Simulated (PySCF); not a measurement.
Input file:

```
{"job": {"kind": "nmr", "xc": "PBE0", "basis": "pcSseg-1"}, "charge": 0, "multiplicity": 1}
C      2.498854    -0.173855     0.182327
C      1.176147    -0.577755     0.752543
O      1.010332    -1.206668     1.767871
O      0.134315    -0.171604     0.011499
Si    -1.420568    -0.596908     0.600887
C     -2.591604     0.142861    -0.689612
N     -3.862557     0.075165    -0.662303
H      2.630973    -0.647043    -0.802027
H      2.519369     0.913738     0.023317
H      3.305666    -0.478932     0.857537
H     -1.673682     0.020673     1.930767
H     -1.586646    -2.074540     0.653326
H     -2.145192     0.684740    -1.546151
H     -4.194540    -0.441807     0.163685
```

Launched as:

```sh
OMP_NUM_THREADS=1 python probes_run.py task.json out
```

Geometry: PBE0-D3(BJ)/def2-SVP.

The calculation used PBE0/pcSseg-1, SCF density, gas phase, non-relativistic in PySCF 2.14.0.

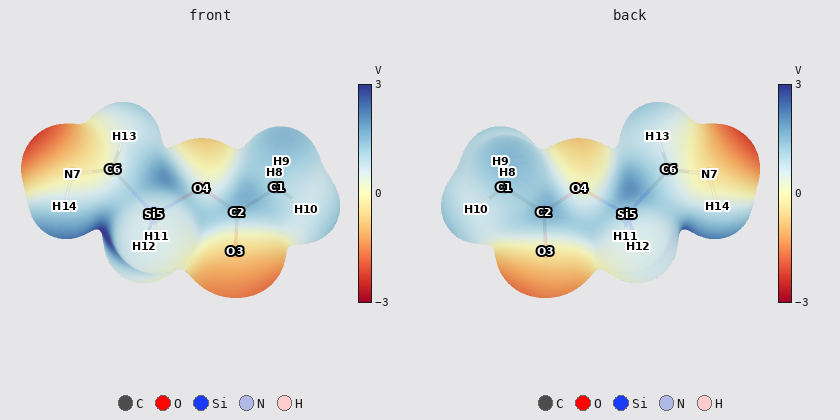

C3H7NO2Si. The electrostatic potential painted on the density surface at 0.004 e/bohr³, seen from the front and from behind; red is negative and blue positive.

### Describe the electrostatic potential map.

The most negative region (about −2.1 V) lies over N7, the most positive (about +2.9 V) over Si5. N7 is a likely acceptor of a hydrogen bond.

### How polar is the molecule by this calculation?

Its dipole moment is 1.85 D.

Time and hardware: the PBE0/pcSseg-1 NMR shielding run behind this (14 atoms in its input) took 19 s of wall time on one thread of Arm Neoverse V2, with a peak memory of 0.94 GiB. The host was shared with other jobs.
